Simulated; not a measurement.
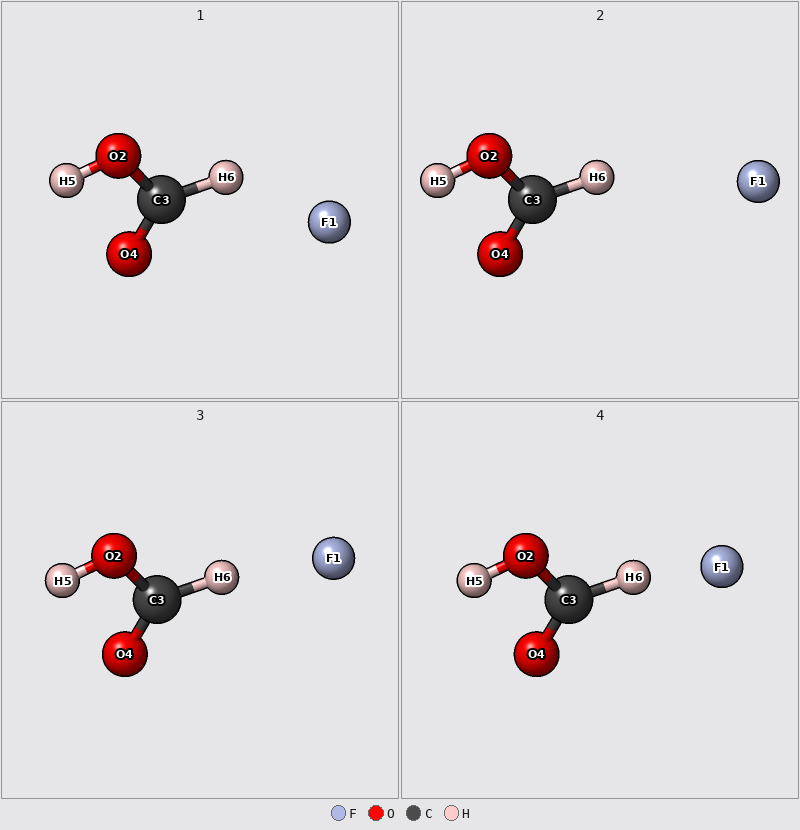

The pair F···CH₂O₂, charge −1. First axis: separation of H6 and F1 along their line in the relaxed pair. Second axis: sideways slip of F1. Nothing is relaxed (both partners rigid). The scan uses an 11 × 11 grid. Points are written as (first, second). All energies are given in kJ/mol relative to the lowest grid point. Method: RHF-MP2, frozen core/def2-TZVPD.

The numbered pictures are structures from this grid.

Question: Rank them by energy, lowest first.

Answer: 4, at (1.512 Å, −0.44 Å): 4.7 kJ/mol; 3, at (1.937 Å, −0.44 Å): 22 kJ/mol; 1, at (1.512 Å, −1.76 Å): 54 kJ/mol; 2, at (2.652 Å, −1.32 Å): 66 kJ/mol.

The map, with the structures marked:

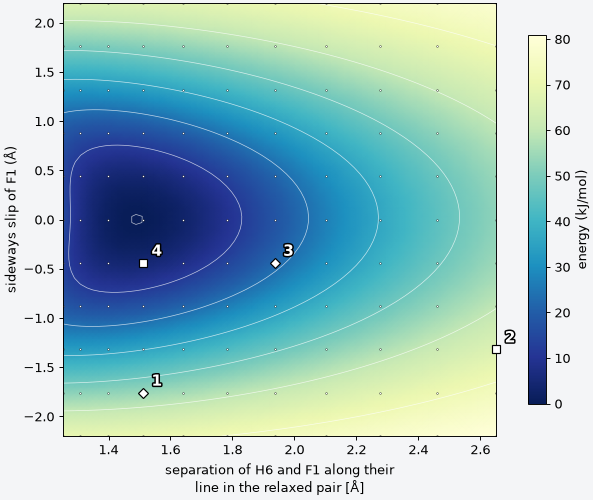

Drawn: a smooth colour map with a few white contour lines, dots at the grid points. Between grid points the surface is interpolated.

The MP2/def2-TZVPD run behind this (6 atoms in its input) took 21 min of wall time on one thread of Arm Neoverse V2. The host was shared, so the time is rough. The program was a development build.
